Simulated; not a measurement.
# SnCl₂: zone-centre modes as displacements

SnCl₂, trigonal, space group P3̄m1 (No. 164). Drawn are two of the zone-centre modes. The arrows give direction and relative size of each atom's displacement. Modes computed with PBEsol by linear response (a plane-wave cutoff of 980 eV and 9 × 9 × 4 k-points).

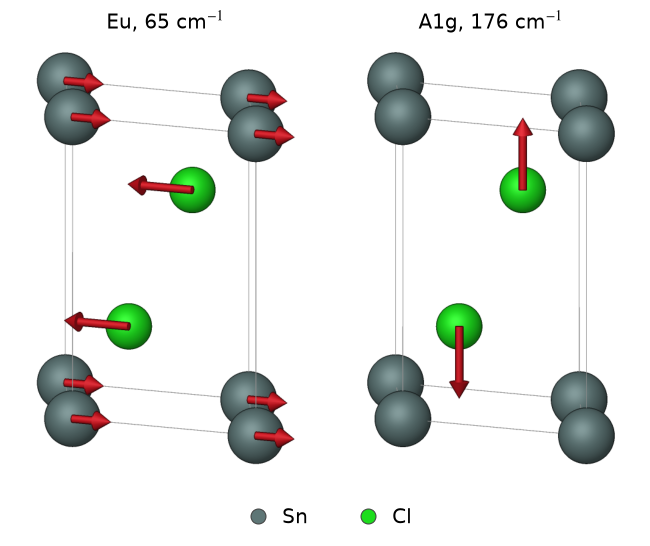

- The Eu mode at 65 cm⁻¹ is twofold, so the motion can also point elsewhere; in it Cl has 63 % of the kinetic energy. It absorbs infrared light.
- The A1g mode at 176 cm⁻¹: only Cl atoms move. It absorbs no infrared light.
- For polar vibrations these are the transverse frequencies; the longitudinal partner, which the crystal's own electric field lifts, lies higher.

This is a hypothetical crystal: its structure was drawn up for calculations, not measured. Its layers are held together partly by dispersion forces, which PBEsol leaves out, so spacings and soft modes between them are uncertain.

The run (DFPT phonons, PBEsol, SnCl2, 3 atoms, k-mesh 9×9×4, cutoff 979.6 eV) took 2.5 min on 4 threads of Arm Neoverse V1, shared host.
